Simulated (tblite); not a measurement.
# Geometry relaxation, with input and output: C4H8Al2Cl2 (part 2 of 2)

Continued. System: C4H8Al2Cl2. Method: GFN2-xTB geometry optimisation, gas phase (tblite 0.8.0). It belongs to a series of runs on one base structure; here: constitutional isomer.

Geometry of the input (Å):
```
C  -3.3941  -0.8764  -0.1392
C  -2.0353  -0.3820  0.0031
C  -0.8915  0.0155  0.1451
Al 0.9010  0.6566  0.3183
C  0.9966  2.5909  0.6292
Cl 2.1867  -0.1579  -1.2741
Al 2.6154  -1.8608  0.0688
Cl 2.0396  -0.5751  1.7928
H  -3.3938  -1.9199  -0.5121
H  -3.8377  -0.8711  0.8940
H  -4.0016  -0.2348  -0.8173
H  1.8791  2.8658  1.2530
H  0.9845  3.1860  -0.3160
H  0.1039  2.8813  1.2153
H  1.6673  -3.1182  -0.1308
H  4.1724  -2.1911  0.1258
```

**Trajectory as extended XYZ, continued**
```
16
Properties=species:S:1:pos:R:3:forces:R:3 step=39 energy=-653.23848
C    -3.5755   -1.0311   -0.1520   -0.0240  -0.0200   0.0550
C    -2.2275   -0.5355    0.0150   -0.0510   0.0040  -0.0700
C    -1.0910   -0.1271    0.1427   -0.0190   0.1290   0.0380
Al    0.6193    0.7471    0.3604   -0.0120  -0.0880   0.0250
C     1.3399    2.5695    0.6574    0.0510  -0.0050   0.0160
Cl    1.8256   -0.1882   -1.2874    0.0190   0.0000   0.0140
Al    2.6141   -1.6476    0.1080    0.0940  -0.1100  -0.0200
Cl    1.6575   -0.6851    1.7893   -0.0390   0.0550  -0.0420
H    -3.5630   -2.0447   -0.5503    0.0160  -0.0190  -0.0210
H    -4.0816   -1.0404    0.8138   -0.0350   0.0000  -0.0100
H    -4.1284   -0.3872   -0.8374    0.0190  -0.0130   0.0190
H     2.3094    2.5768    1.1733   -0.0100   0.0330  -0.0130
H     1.4934    3.1010   -0.2899   -0.0040  -0.0020   0.0230
H     0.6667    3.1959    1.2513    0.0110  -0.0570  -0.0250
H     1.9945   -3.0358   -0.1707   -0.0490   0.0360   0.0090
H     4.1390   -1.4584    0.2324    0.0320   0.0590   0.0020
16
Properties=species:S:1:pos:R:3:forces:R:3 step=42 energy=-653.24643
C    -3.5927   -1.0435   -0.1505    0.0240   0.0110  -0.0380
C    -2.2521   -0.5258    0.0069    0.0210   0.0370   0.0650
C    -1.1290   -0.0843    0.1475   -0.0330   0.0460   0.0100
Al    0.6022    0.7448    0.3690    0.0240   0.0560  -0.0270
C     1.3575    2.5590    0.6603    0.0010  -0.0110  -0.0250
Cl    1.8135   -0.1902   -1.2834    0.0460  -0.0560   0.0420
Al    2.6408   -1.6450    0.1096   -0.0130   0.0420  -0.0400
Cl    1.6401   -0.6748    1.7753    0.0300  -0.0550  -0.0090
H    -3.5557   -2.0562   -0.5528   -0.0450   0.0200   0.0120
H    -4.1068   -1.0545    0.8111    0.0190  -0.0290  -0.0130
H    -4.1449   -0.4011   -0.8369   -0.0450  -0.0480  -0.0210
H     2.3279    2.5627    1.1693    0.0440  -0.0050   0.0310
H     1.5141    3.0898   -0.2854   -0.0060  -0.0090  -0.0410
H     0.6976    3.2005    1.2499   -0.0370  -0.0410   0.0280
H     2.0160   -3.0263   -0.1702   -0.0410  -0.0170   0.0140
H     4.1640   -1.4462    0.2362    0.0120   0.0570   0.0130
16
Properties=species:S:1:pos:R:3:forces:R:3 step=45 energy=-653.25052
C    -3.5993   -1.0466   -0.1528   -0.0190   0.0000  -0.0110
C    -2.2658   -0.5127    0.0119    0.0010   0.0250   0.0170
C    -1.1502   -0.0529    0.1530    0.0160   0.0230   0.0020
Al    0.5960    0.7496    0.3690    0.0250   0.0320   0.0030
C     1.3695    2.5558    0.6600   -0.0010  -0.0310  -0.0220
Cl    1.8160   -0.2004   -1.2743   -0.0070   0.0210  -0.0550
Al    2.6557   -1.6406    0.1036   -0.0210  -0.0380   0.0370
Cl    1.6370   -0.6781    1.7664    0.0170  -0.0530   0.0130
H    -3.5572   -2.0589   -0.5526    0.0170  -0.0220  -0.0100
H    -4.1170   -1.0673    0.8054    0.0060  -0.0070   0.0380
H    -4.1642   -0.4180   -0.8403   -0.0200   0.0080  -0.0350
H     2.3406    2.5541    1.1705    0.0080   0.0070  -0.0080
H     1.5236    3.0831   -0.2891    0.0040   0.0050   0.0080
H     0.7095    3.1951    1.2527   -0.0150  -0.0240   0.0040
H     2.0189   -3.0239   -0.1678    0.0120   0.0180   0.0150
H     4.1792   -1.4294    0.2404   -0.0220   0.0350   0.0010
16
Properties=species:S:1:pos:R:3:forces:R:3 step=47 energy=-653.25151
C    -3.5986   -1.0468   -0.1537   -0.0040   0.0040   0.0190
C    -2.2636   -0.5136    0.0140   -0.0100   0.0220  -0.0110
C    -1.1487   -0.0511    0.1548   -0.0060   0.0110   0.0000
Al    0.5995    0.7507    0.3682    0.0090  -0.0260  -0.0010
C     1.3718    2.5545    0.6587    0.0140   0.0140   0.0180
Cl    1.8178   -0.2014   -1.2765   -0.0190   0.0210  -0.0410
Al    2.6524   -1.6432    0.1035   -0.0050  -0.0010   0.0390
Cl    1.6368   -0.6841    1.7672    0.0010  -0.0290   0.0050
H    -3.5603   -2.0599   -0.5532    0.0340   0.0010  -0.0020
H    -4.1142   -1.0675    0.8070    0.0050   0.0000  -0.0030
H    -4.1632   -0.4177   -0.8426   -0.0020  -0.0020  -0.0020
H     2.3438    2.5562    1.1704   -0.0350   0.0100  -0.0240
H     1.5242    3.0841   -0.2897    0.0020   0.0040   0.0180
H     0.7061    3.1893    1.2528    0.0240  -0.0400  -0.0200
H     2.0137   -3.0244   -0.1662    0.0200   0.0000   0.0090
H     4.1750   -1.4162    0.2414   -0.0300   0.0100  -0.0040
16
Properties=species:S:1:pos:R:3:forces:R:3 step=50 energy=-653.25263
C    -3.6051   -1.0520   -0.1543    0.0200   0.0100  -0.0040
C    -2.2730   -0.5098    0.0150   -0.0050   0.0170  -0.0090
C    -1.1621   -0.0378    0.1582   -0.0010  -0.0040   0.0030
Al    0.5930    0.7532    0.3690    0.0060  -0.0330  -0.0250
C     1.3841    2.5499    0.6585   -0.0020  -0.0110  -0.0080
Cl    1.8057   -0.1988   -1.2820   -0.0120  -0.0140   0.0220
Al    2.6514   -1.6360    0.1093   -0.0140   0.0270  -0.0340
Cl    1.6264   -0.6942    1.7666   -0.0330   0.0110   0.0200
H    -3.5603   -2.0652   -0.5550    0.0400   0.0210   0.0140
H    -4.1208   -1.0758    0.8064    0.0000   0.0030  -0.0170
H    -4.1708   -0.4264   -0.8463   -0.0030  -0.0100   0.0220
H     2.3572    2.5420    1.1651   -0.0050   0.0060   0.0120
H     1.5410    3.0792   -0.2886   -0.0090   0.0040  -0.0080
H     0.7258    3.1900    1.2529    0.0100  -0.0160   0.0090
H     2.0307   -3.0226   -0.1640    0.0130  -0.0170   0.0040
H     4.1690   -1.3868    0.2452   -0.0060   0.0060  -0.0010
16
Properties=species:S:1:pos:R:3:forces:R:3 step=52 energy=-653.25338
C    -3.6088   -1.0540   -0.1548    0.0060   0.0040  -0.0160
C    -2.2818   -0.5016    0.0146    0.0040   0.0080   0.0020
C    -1.1727   -0.0269    0.1614    0.0300  -0.0030  -0.0010
Al    0.5887    0.7517    0.3676    0.0030   0.0210  -0.0070
C     1.3917    2.5459    0.6576   -0.0120  -0.0460  -0.0350
Cl    1.7969   -0.1977   -1.2832   -0.0070  -0.0300   0.0230
Al    2.6511   -1.6290    0.1106   -0.0190  -0.0010  -0.0410
Cl    1.6179   -0.6995    1.7676   -0.0410   0.0210   0.0140
H    -3.5537   -2.0665   -0.5548    0.0370   0.0040   0.0090
H    -4.1263   -1.0823    0.8039   -0.0030   0.0030   0.0100
H    -4.1804   -0.4357   -0.8473   -0.0100   0.0090   0.0020
H     2.3648    2.5295    1.1620    0.0250   0.0000   0.0230
H     1.5518    3.0760   -0.2886   -0.0120  -0.0030  -0.0090
H     0.7420    3.1908    1.2542   -0.0190  -0.0010   0.0250
H     2.0457   -3.0237   -0.1622    0.0120  -0.0010   0.0020
H     4.1657   -1.3682    0.2477    0.0060   0.0120  -0.0020
16
Properties=species:S:1:pos:R:3:forces:R:3 step=55 energy=-653.25444
C    -3.6081   -1.0528   -0.1555    0.0020   0.0060   0.0090
C    -2.2848   -0.4923    0.0144    0.0150   0.0100   0.0090
C    -1.1745   -0.0212    0.1639    0.0110  -0.0040  -0.0170
Al    0.5904    0.7486    0.3632   -0.0100   0.0340   0.0330
C     1.3975    2.5392    0.6541    0.0060   0.0070   0.0110
Cl    1.7897   -0.2019   -1.2845   -0.0130  -0.0190  -0.0170
Al    2.6448   -1.6248    0.1074    0.0100  -0.0130   0.0270
Cl    1.6052   -0.7061    1.7717   -0.0250   0.0190  -0.0280
H    -3.5398   -2.0653   -0.5529    0.0120  -0.0010  -0.0030
H    -4.1266   -1.0850    0.8029    0.0070   0.0000   0.0070
H    -4.1864   -0.4401   -0.8472    0.0010   0.0040  -0.0100
H     2.3702    2.5266    1.1615    0.0090  -0.0160  -0.0080
H     1.5552    3.0757   -0.2892   -0.0100  -0.0100   0.0010
H     0.7479    3.1806    1.2564   -0.0210  -0.0130   0.0010
H     2.0545   -3.0261   -0.1587    0.0050  -0.0060  -0.0080
H     4.1570   -1.3461    0.2487    0.0000   0.0050  -0.0070
16
Properties=species:S:1:pos:R:3:forces:R:3 step=58 energy=-653.25521
C    -3.6089   -1.0543   -0.1553    0.0130   0.0060   0.0050
C    -2.2875   -0.4886    0.0159   -0.0110   0.0070   0.0050
C    -1.1780   -0.0148    0.1624   -0.0070   0.0040  -0.0110
Al    0.5855    0.7535    0.3656    0.0020  -0.0200  -0.0030
C     1.4075    2.5339    0.6540    0.0030   0.0410   0.0320
Cl    1.7761   -0.2088   -1.2879   -0.0140  -0.0090  -0.0040
Al    2.6417   -1.6186    0.1097    0.0050  -0.0050   0.0130
Cl    1.5853   -0.7084    1.7693    0.0010   0.0040  -0.0160
H    -3.5322   -2.0668   -0.5525   -0.0070   0.0150   0.0010
H    -4.1290   -1.0891    0.8028    0.0160   0.0000  -0.0100
H    -4.1886   -0.4434   -0.8485    0.0120  -0.0150   0.0040
H     2.3820    2.5188    1.1594   -0.0180  -0.0120  -0.0140
H     1.5627    3.0707   -0.2893   -0.0070  -0.0010   0.0020
H     0.7565    3.1734    1.2583    0.0100  -0.0040  -0.0050
H     2.0687   -3.0261   -0.1573    0.0010  -0.0140  -0.0020
H     4.1506   -1.3224    0.2495    0.0020   0.0040   0.0030
16
Properties=species:S:1:pos:R:3:forces:R:3 step=60 energy=-653.25541
C    -3.6096   -1.0546   -0.1552    0.0000  -0.0010  -0.0020
C    -2.2911   -0.4839    0.0164   -0.0090  -0.0010   0.0020
C    -1.1821   -0.0094    0.1624    0.0050   0.0100  -0.0060
Al    0.5828    0.7546    0.3667    0.0030  -0.0030  -0.0160
C     1.4105    2.5332    0.6548   -0.0090   0.0010   0.0030
Cl    1.7708   -0.2104   -1.2886   -0.0100  -0.0140   0.0030
Al    2.6420   -1.6166    0.1113   -0.0030  -0.0110  -0.0080
Cl    1.5798   -0.7084    1.7673    0.0040  -0.0040   0.0000
H    -3.5286   -2.0665   -0.5524   -0.0020   0.0000   0.0000
H    -4.1302   -1.0919    0.8019    0.0100   0.0010   0.0040
H    -4.1922   -0.4482   -0.8492    0.0070   0.0010  -0.0030
H     2.3856    2.5104    1.1573   -0.0070   0.0030  -0.0030
H     1.5663    3.0683   -0.2895   -0.0050   0.0030   0.0070
H     0.7626    3.1740    1.2595    0.0080   0.0130   0.0100
H     2.0764   -3.0278   -0.1571    0.0020  -0.0030   0.0030
H     4.1493   -1.3139    0.2505    0.0060   0.0050   0.0060
16
Properties=species:S:1:pos:R:3:forces:R:3 step=63 energy=-653.25560
C    -3.6090   -1.0536   -0.1553   -0.0030  -0.0030   0.0020
C    -2.2925   -0.4795    0.0169    0.0220  -0.0010  -0.0080
C    -1.1824   -0.0068    0.1611   -0.0130   0.0030  -0.0060
Al    0.5832    0.7541    0.3645   -0.0040   0.0150  -0.0030
C     1.4086    2.5339    0.6556   -0.0080  -0.0150  -0.0090
Cl    1.7680   -0.2140   -1.2885   -0.0050  -0.0130  -0.0060
Al    2.6417   -1.6191    0.1110    0.0090   0.0020   0.0020
Cl    1.5795   -0.7086    1.7662    0.0050  -0.0080   0.0000
H    -3.5252   -2.0651   -0.5521    0.0010  -0.0090  -0.0010
H    -4.1278   -1.0923    0.8025   -0.0050   0.0020   0.0070
H    -4.1933   -0.4501   -0.8499    0.0010   0.0110  -0.0010
H     2.3845    2.5069    1.1558    0.0060   0.0080   0.0040
H     1.5646    3.0687   -0.2886   -0.0050   0.0080   0.0040
H     0.7643    3.1763    1.2621    0.0030   0.0070   0.0090
H     2.0789   -3.0310   -0.1568    0.0020  -0.0070   0.0020
H     4.1490   -1.3108    0.2516   -0.0060  -0.0010   0.0020
16
Properties=species:S:1:pos:R:3:forces:R:3 step=66 energy=-653.25577
C    -3.6084   -1.0544   -0.1548    0.0030   0.0000  -0.0020
C    -2.2922   -0.4793    0.0166    0.0070  -0.0050  -0.0110
C    -1.1839   -0.0020    0.1580   -0.0060   0.0020  -0.0020
Al    0.5820    0.7558    0.3619    0.0030  -0.0010   0.0040
C     1.4094    2.5327    0.6567    0.0060   0.0120   0.0010
Cl    1.7609   -0.2209   -1.2905    0.0000  -0.0020  -0.0060
Al    2.6416   -1.6192    0.1115    0.0020   0.0020   0.0040
Cl    1.5749   -0.7107    1.7643    0.0030  -0.0020   0.0010
H    -3.5241   -2.0660   -0.5520   -0.0030   0.0010   0.0040
H    -4.1263   -1.0926    0.8037   -0.0070   0.0020  -0.0080
H    -4.1908   -0.4496   -0.8504   -0.0070  -0.0020   0.0100
H     2.3866    2.5066    1.1547    0.0050  -0.0030   0.0030
H     1.5642    3.0688   -0.2868   -0.0060   0.0110  -0.0050
H     0.7679    3.1764    1.2655   -0.0010  -0.0040   0.0030
H     2.0835   -3.0330   -0.1555    0.0040  -0.0080   0.0020
H     4.1472   -1.3036    0.2533   -0.0030  -0.0030   0.0000
16
Properties=species:S:1:pos:R:3:forces:R:3 step=68 energy=-653.25583
C    -3.6080   -1.0547   -0.1547   -0.0020  -0.0010  -0.0030
C    -2.2916   -0.4799    0.0155   -0.0120  -0.0060  -0.0040
C    -1.1849    0.0004    0.1570    0.0140   0.0050   0.0000
Al    0.5819    0.7563    0.3615    0.0060  -0.0030   0.0020
C     1.4101    2.5329    0.6569    0.0060   0.0100   0.0000
Cl    1.7591   -0.2231   -1.2917    0.0000   0.0000   0.0010
Al    2.6420   -1.6191    0.1120   -0.0090  -0.0080  -0.0040
Cl    1.5742   -0.7117    1.7638    0.0000   0.0030   0.0020
H    -3.5241   -2.0664   -0.5516   -0.0050   0.0000   0.0020
H    -4.1266   -1.0926    0.8035    0.0010   0.0020  -0.0050
H    -4.1905   -0.4494   -0.8497   -0.0070  -0.0030   0.0040
H     2.3874    2.5069    1.1547    0.0030  -0.0030  -0.0030
H     1.5633    3.0699   -0.2866   -0.0030   0.0090   0.0010
H     0.7688    3.1756    1.2667   -0.0030  -0.0030   0.0030
H     2.0849   -3.0341   -0.1549    0.0070  -0.0010   0.0030
H     4.1465   -1.3021    0.2538    0.0050  -0.0010   0.0010
16
Properties=species:S:1:pos:R:3:forces:R:3 step=71 energy=-653.25590
C    -3.6070   -1.0537   -0.1550   -0.0020  -0.0010   0.0010
C    -2.2902   -0.4792    0.0137   -0.0010   0.0050   0.0020
C    -1.1832    0.0010    0.1555    0.0000  -0.0030  -0.0010
Al    0.5841    0.7561    0.3608   -0.0020   0.0020   0.0000
C     1.4087    2.5350    0.6570   -0.0010  -0.0070  -0.0020
Cl    1.7594   -0.2259   -1.2926    0.0010   0.0020   0.0040
Al    2.6415   -1.6220    0.1116   -0.0010  -0.0010  -0.0020
Cl    1.5763   -0.7117    1.7637   -0.0030   0.0050  -0.0010
H    -3.5230   -2.0658   -0.5508   -0.0080  -0.0020  -0.0030
H    -4.1254   -1.0912    0.8033    0.0050   0.0000   0.0040
H    -4.1916   -0.4489   -0.8485   -0.0010  -0.0030  -0.0050
H     2.3862    2.5083    1.1544    0.0040   0.0060  -0.0080
H     1.5590    3.0738   -0.2860    0.0030   0.0070   0.0080
H     0.7662    3.1748    1.2688    0.0000  -0.0050   0.0020
H     2.0847   -3.0370   -0.1540    0.0050  -0.0030   0.0030
H     4.1465   -1.3044    0.2539    0.0000  -0.0030  -0.0010
16
Properties=species:S:1:pos:R:3:forces:R:3 step=73 energy=-653.25595
C    -3.6065   -1.0531   -0.1551    0.0020   0.0020   0.0010
C    -2.2893   -0.4786    0.0128    0.0130   0.0090   0.0000
C    -1.1816    0.0006    0.1539   -0.0210  -0.0100  -0.0020
Al    0.5857    0.7562    0.3603   -0.0070  -0.0010  -0.0020
C     1.4078    2.5360    0.6570   -0.0030  -0.0060   0.0000
Cl    1.7594   -0.2280   -1.2928    0.0020   0.0040   0.0010
Al    2.6408   -1.6242    0.1112    0.0120   0.0100   0.0050
Cl    1.5771   -0.7112    1.7635   -0.0010   0.0030  -0.0020
H    -3.5232   -2.0655   -0.5505   -0.0060   0.0020  -0.0030
H    -4.1237   -1.0900    0.8037    0.0030  -0.0010   0.0060
H    -4.1921   -0.4486   -0.8482    0.0040  -0.0040  -0.0040
H     2.3859    2.5107    1.1533    0.0040   0.0070  -0.0050
H     1.5560    3.0774   -0.2846    0.0020   0.0060   0.0020
H     0.7640    3.1731    1.2705    0.0030  -0.0070   0.0030
H     2.0855   -3.0391   -0.1529    0.0000  -0.0110   0.0010
H     4.1465   -1.3068    0.2539   -0.0070  -0.0040  -0.0020
16
Properties=species:S:1:pos:R:3:forces:R:3 step=76 energy=-653.25605
C    -3.6059   -1.0527   -0.1552   -0.0020   0.0020   0.0000
C    -2.2887   -0.4776    0.0107   -0.0040  -0.0040  -0.0030
C    -1.1817    0.0030    0.1511   -0.0020  -0.0040   0.0010
Al    0.5867    0.7564    0.3591   -0.0060   0.0000  -0.0070
C     1.4080    2.5365    0.6569    0.0020   0.0030  -0.0020
Cl    1.7587   -0.2315   -1.2934    0.0030   0.0050   0.0000
Al    2.6410   -1.6263    0.1110    0.0040   0.0020   0.0060
Cl    1.5769   -0.7104    1.7625    0.0000   0.0000  -0.0020
H    -3.5251   -2.0655   -0.5503    0.0040   0.0050   0.0010
H    -4.1213   -1.0887    0.8048    0.0010   0.0000   0.0030
H    -4.1926   -0.4489   -0.8480    0.0030   0.0010  -0.0020
H     2.3875    2.5156    1.1503    0.0020  -0.0030   0.0020
H     1.5521    3.0844   -0.2814   -0.0040   0.0000  -0.0070
H     0.7620    3.1677    1.2742    0.0020  -0.0040   0.0090
H     2.0889   -3.0435   -0.1500   -0.0030  -0.0030   0.0020
H     4.1459   -1.3094    0.2538    0.0010   0.0010  -0.0010
```

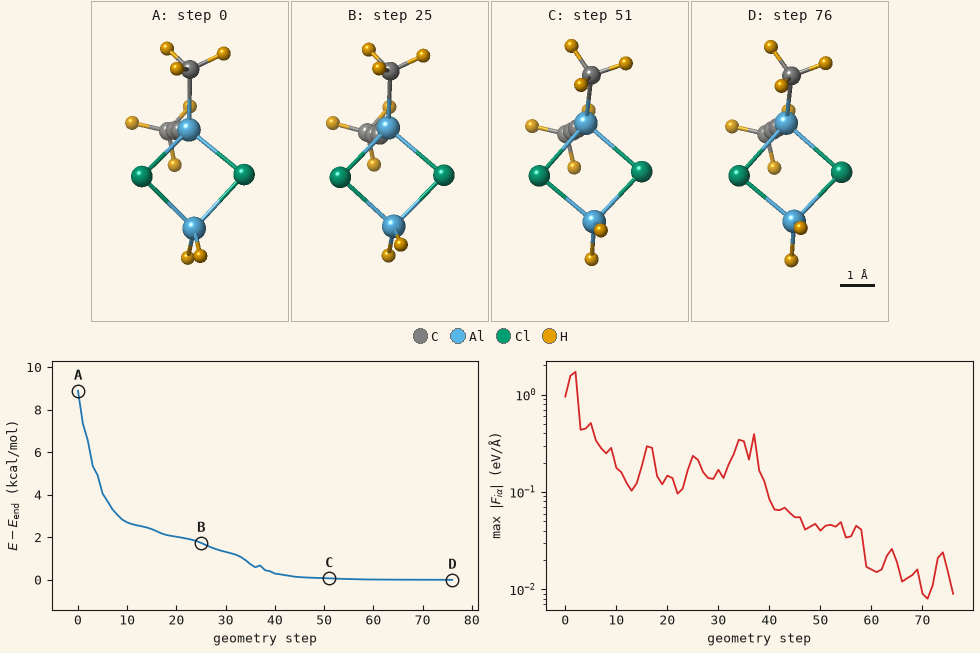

**Figure 1.** Frames of the relaxation (ball-and-stick view, seen at an oblique angle) above the curves, on which the letters mark them (steps are counted from 0).

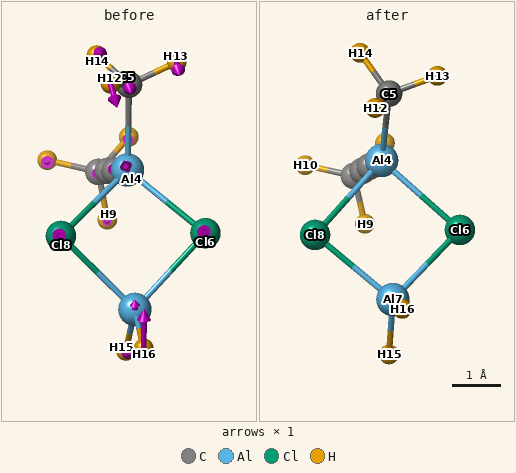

**Figure 2.** Before (left) and after (right) the relaxation, at one scale (ball-and-stick view, seen at an oblique angle). The pink arrows give the displacements, at true length. After 76 geometry steps the energy has fallen by 8.89 kcal/mol. Largest force component: 0.95 eV/Å at the start, 0.009 eV/Å at the end. The atom that moves furthest after the best rigid fit is H16 (0.88 Å). Largest moves by element: H 0.88 Å, Cl 0.49 Å, C 0.42 Å, Al 0.33 Å. Distances before and after: Al7–Cl8 2.226 → 2.168 Å, Al4–Cl6 2.203 → 2.254 Å, Al7–H15 1.587 → 1.543 Å, Cl6–Al7 2.211 → 2.167 Å. Among the angles that change: C3–Al4–C5 113.0° → 138.1°, C5–Al4–Cl6 116.8° → 106.8°, H15–Al7–H16 115.1° → 123.5°. (Atoms are counted from 1 in the order of the input.)

**Results in brief**

| quantity | value |
| --- | --- |
| outcome | converged |
| total energy | −653.2560 eV |
| hardware | 1 CPU thread, shared host |
| wall time | 1.4 s |
| peak memory | 0.18 GiB |

Hardware: one thread of Arm Neoverse N1. The machine was shared with other jobs.
